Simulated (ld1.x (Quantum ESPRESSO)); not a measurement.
**Pseudopotential generation for phosphorus: TM, LDA (PW92)**

Aim: build the potential from the settings below, then test how well it stands in for the atom: other configurations, scattering, ghost states and the plane-wave cutoff that it needs.

Program: ld1.x (Quantum ESPRESSO) 7.5. Reference atom: LDA (PW92), scalar-relativistic, spherical and spin-unpolarised. All values are calculated.

### Step 1. Settings

The settings as typed:

```
element                 : phosphorus (P, Z = 15)
type                    : norm-conserving Troullier–Martins (Kleinman–Bylander form)
frozen core             : [Ne]
valence charge          : 5
reference configuration : 3s2 3p3
partial waves           : 3s (bound): rc 1.10 bohr; 3d channel at -0.05 Ry: rc 1.32 bohr; 3p (bound): rc 1.46 bohr
local potential         : the p channel
core correction         : a·sin(br)/r model core inside 1.25 bohr
```

An earlier all-electron run gives the scale for the radii.

All-electron outer shells of the reference configuration (LDA (PW92), scalar-relativistic, ld1.x):

```json
{"shell": "2s", "level (eV)": "-173.15", "outermost node (bohr)": "0.14", "outermost maximum (bohr)": "0.42"}
{"shell": "2p", "level (eV)": "-124.52", "outermost node (bohr)": "–", "outermost maximum (bohr)": "0.35"}
{"shell": "3s", "level (eV)": "-14.02", "outermost node (bohr)": "0.66", "outermost maximum (bohr)": "1.56"}
{"shell": "3p", "level (eV)": "-5.60", "outermost node (bohr)": "0.64", "outermost maximum (bohr)": "1.83"}
```

### Step 2. Generation

P.in

```
 &input
   title='P', zed=15., rel=1, dft='PW', iswitch=3,
   config='[Ne] 3s2 3p3 3d-2',
   nld=3, rlderiv=1.60, eminld=-3.0, emaxld=5.0, deld=0.02
 /
 &inputp
   pseudotype=2, tm=.true., lloc=1,
   nlcc=.true., rcore=1.25,
   file_pseudopw='P.UPF', file_wfcaegen='ae.wfc', file_wfcncgen='nc.wfc', file_beta='beta', file_chi='chi'
 /
3
3S  1  0   2.00   0.00  1.10  1.10  0.0
3D  3  2  -2.00  -0.05  1.32  1.32  0.0
3P  2  1   3.00   0.00  1.46  1.46  0.0
 &test
   configts(1)='3s2 3p3'
 /
```

On the command line:

```console
ld1.x < P.in > P.out
```

Output in P.out (without the banner and most projector matrices):

```text
     Program LD1 v.7.5
     --------------------------- All-electron run ----------------------------

     P
     scalar relativistic calculation

     atomic number is 15.00
     dft =PW   lsd =0 sic =0 latt =0  beta=0.20 tr2=1.0E-14
     Exchange-correlation= PW
                           (   1   4   0   0   0   0   0)
     mesh =1147 r(mesh) = 101.18493 a.u. xmin = -7.00 dx = 0.01250
     1 Ry =  13.60569312 eV, c = 137.03599908

     n l     nl                  e(Ry)          e(Ha)          e(eV)
     1 0     1S 1( 2.00)      -152.5876       -76.2938     -2076.0607
     2 0     2S 1( 2.00)       -12.7261        -6.3630      -173.1468
     2 1     2P 1( 6.00)        -9.1519        -4.5759      -124.5176
     3 0     3S 1( 2.00)        -1.0302        -0.5151       -14.0165
     3 1     3P 1( 3.00)        -0.4114        -0.2057        -5.5968

     final scf error:  8.3E-15 reached in  25 iterations

     Etot =    -681.576847 Ry,    -340.788423 Ha,   -9273.325416 eV

     Ekin =     683.091813 Ry,     341.545906 Ha,    9293.937579 eV
     Encl =   -1627.778951 Ry,    -813.889475 Ha,  -22147.060873 eV
     Eh   =     306.790082 Ry,     153.395041 Ha,    4174.091708 eV
     Exc  =     -43.679791 Ry,     -21.839895 Ha,    -594.293830 eV

     normalization and overlap integrals

     s(1S/1S) =  1.000000  <r> =   0.1039  <r2> =    0.0145  r(max) =   0.0675
     s(2S/2S) =  1.000000  <r> =   0.5220  <r2> =    0.3251  r(max) =   0.4187
     s(2P/2P) =  1.000000  <r> =   0.4863  <r2> =    0.2972  r(max) =   0.3515
     s(3S/3S) =  1.000000  <r> =   1.8933  <r2> =    4.1834  r(max) =   1.5557
     s(3P/3P) =  1.000000  <r> =   2.3727  <r2> =    6.7914  r(max) =   1.8302

     ------------------------ End of All-electron run ------------------------

     --------------------- Generating NC pseudopotential ---------------------

      Generating local pot.: lloc=1, matching radius rcloc =   1.4600

      Computing core charge for nlcc:

       r > 1.26 : true rho core
       r < 1.26 : rho core = a sin(br)/r    a=   0.95  b=   2.21

      Integrated core pseudo-charge :   0.65

      Wfc   3S  rcut= 1.096  Using Troullier-Martins method

      Wfc   3D  rcut= 1.306  Using Troullier-Martins method

     ------------------- End of pseudopotential generation -------------------

     [... the all-electron block is printed once more ...]


     Computing logarithmic derivative in   1.60515
     Computing logarithmic derivative in   1.60515
     Computing the partial wave expansion
     R is outside the sphere for l=    0 j= 0.00
       no projector for channel:   1
     R is outside the sphere for l=    2 j= 0.00

     ---------------------- Testing the pseudopotential ----------------------

     P
     scalar relativistic calculation

     atomic number is 15.00   valence charge is  5.00
     dft =PW   lsd =0 sic =0 latt =0  beta=0.20 tr2=1.0E-14
     mesh =1147 r(mesh) = 101.18493 xmin = -7.00 dx = 0.01250

     n l     nl             e AE (Ry)        e PS (Ry)    De AE-PS (Ry)
     1 0     3S   1( 2.00)       -1.03020       -1.03018       -0.00001
     2 1     3P   1( 3.00)       -0.41135       -0.41135       -0.00000

     eps = 1.1E-15  iter =  9

     Etot =    -681.576847 Ry,    -340.788423 Ha,   -9273.325416 eV
     Etotps =   -13.368706 Ry,      -6.684353 Ha,    -181.890518 eV

     Ekin =       4.779983 Ry,       2.389992 Ha,      65.034985 eV
     Encl =     -25.288703 Ry,     -12.644351 Ha,    -344.070331 eV
     Ehrt =      10.408427 Ry,       5.204213 Ha,     141.613861 eV
     Ecxc =      -3.581197 Ry,      -1.790599 Ha,     -48.724674 eV
     (Ecc =      -0.451949 Ry,      -0.225975 Ha,      -6.149083 eV)
     Epseu=       0.312784 Ry,       0.156392 Ha,       4.255641 eV

     ---------------------- End of pseudopotential test ----------------------
```

Run time: 1.8 s. Hardware: 1 thread of Intel Xeon Platinum 8488C, shared host. (Generation and the later configuration tests together.)

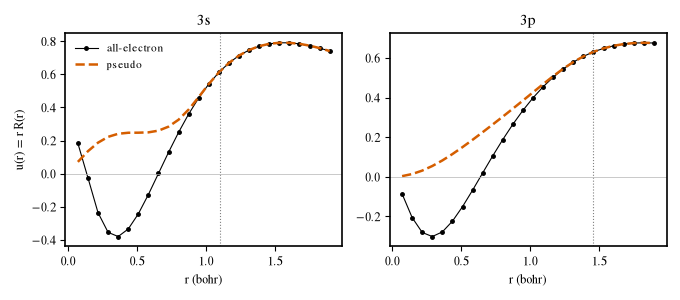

All-electron and pseudo partial waves (3s, 3p), with the matching radii dotted. The curves join 26 sampled radii.

[end of part 1 of 2]
